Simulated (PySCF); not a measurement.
**C6H13NOSi: density, localisation and related maps**

```xyz
22

C     3.7937    0.4784    0.5122
N     2.4096    0.5819    0.8503
C     1.5521   -0.1065    0.2432
C     0.1085    0.0150    0.5258
C    -0.5933   -1.3487    0.4991
O    -1.9804   -1.2800    0.7146
C    -2.7230   -0.7709   -0.3677
C    -2.5557    0.7375   -0.5698
Si   -0.7131    1.1616   -0.7736
H     3.9992   -0.2592   -0.2774
H     4.1408    1.4605    0.1879
H     4.3482    0.2099    1.4125
H     1.8224   -0.8154   -0.5599
H    -0.0195    0.4601    1.5151
H    -0.3871   -1.8529   -0.4596
H    -0.2145   -1.9807    1.3090
H    -2.4451   -1.3016   -1.2922
H    -3.7637   -1.0126   -0.1313
H    -3.1468    1.0443   -1.4311
H    -2.9648    1.2489    0.3020
H    -0.4184    2.5641   -0.4893
H    -0.2599    0.7857   -2.1215
```

Geometry: GFN2-xTB.

Computed with PySCF 2.14.0, PBE0/pcSseg-1, SCF density, gas phase, non-relativistic.

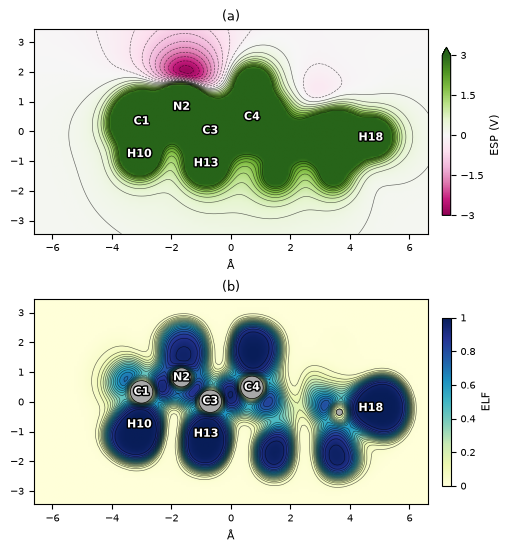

Figure 1. (a) electrostatic potential; (b) ELF on the plane of atoms N2, C3 and H13. Grey discs cover the atomic cores in the ELF map.

### Interpret the plot.

The section cuts through C, N and H sites.
C–N (1.26 Å): the ELF peaks at about 0.90 between the atoms; a multiple bond.
C–C (1.48 Å): the ELF peaks at about 0.95 between the atoms (localised, covalent bonding).
C–H (1.10 Å): the ELF climbs to about 1 towards the hydrogen, as it does in any bond to H (an ordinary covalent bond to hydrogen).
C–N (1.43 Å): the ELF peaks at about 0.95 between the atoms, as expected for localised, covalent bonding.
The ELF also peaks beside N2, away from the bonds: lone-pair regions.
In this plane, outside the dense part of the molecule, the potential is most negative (−2.8 V) near N2.

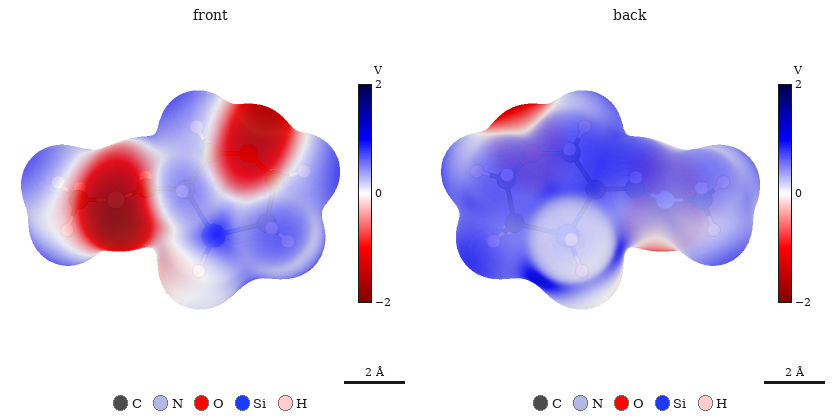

Figure 2. The molecular electrostatic potential painted on the density surface at 0.002 e/bohr³, seen from the front and from behind; the colour scale runs from red (negative) to blue (positive).

### Describe the electrostatic potential map.

The most negative region (about −1.8 V, or −42 kcal/mol for a unit charge) lies over N2, the most positive (about +1.0 V, or +23 kcal/mol for a unit charge) over Si9. N2 is a likely acceptor of a hydrogen bond.

### What dipole moment does the calculation give?

Its dipole moment is 1.89 D.

Run time: the PBE0/pcSseg-1 NMR shielding run behind this (22 atoms in its input) needed 2.9 min (wall time) on one thread of Intel Xeon at 2.5 GHz, with a peak memory of 1 GiB. The host was shared with other jobs, which can slow a run.
